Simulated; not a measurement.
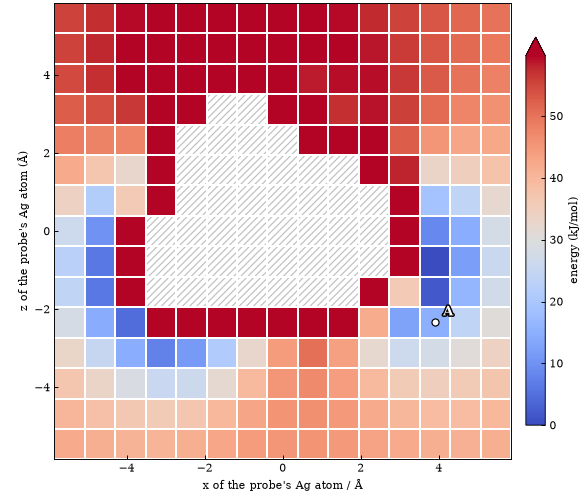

C₂HF₃Si (SMILES FC1=C[Si]1(F)F) with the probe Ag+. The probe is moved over the plane through the molecule's long axis and the normal of its main plane. The first coordinate is: x of the probe's Ag atom; the second: z of the probe's Ag atom. Nothing is relaxed (molecule and probe rigid). The grid has 15 × 15 points. At 42 points there is no value (left out of the scan, as a rule where atoms come close). Points are written as (first, second). All energies are given in kJ/mol relative to the lowest grid point. Energies and slopes of some neighbouring points disagree (a jump in structure or state, or too coarse a mesh). These are results of an electronic-structure code, RHF/def2-SVP, not measurements.

In the figure: one coloured cell a grid point, one colour for all values above the top of the scale, hatched blanks where no value was computed, the point A.

**Which way does the force act at A, and how strong is it?**

A, at (3.90 Å, −2.34 Å), is not a stationary point. The computed force is 0.22 eV/Å in the plane, pointing up and left in the picture (components −0.11 and 0.19 eV/Å).

The run behind this (8 atoms in its input) took 8.2 min on one thread of Arm Neoverse V2. Launch command: `dft run input.yaml --threads 1 --pin off --max-ram 2560MiB --backend cpu --events-out ev --progress --plain --runs-dir out`. The host was shared with other jobs. The program was a development build.
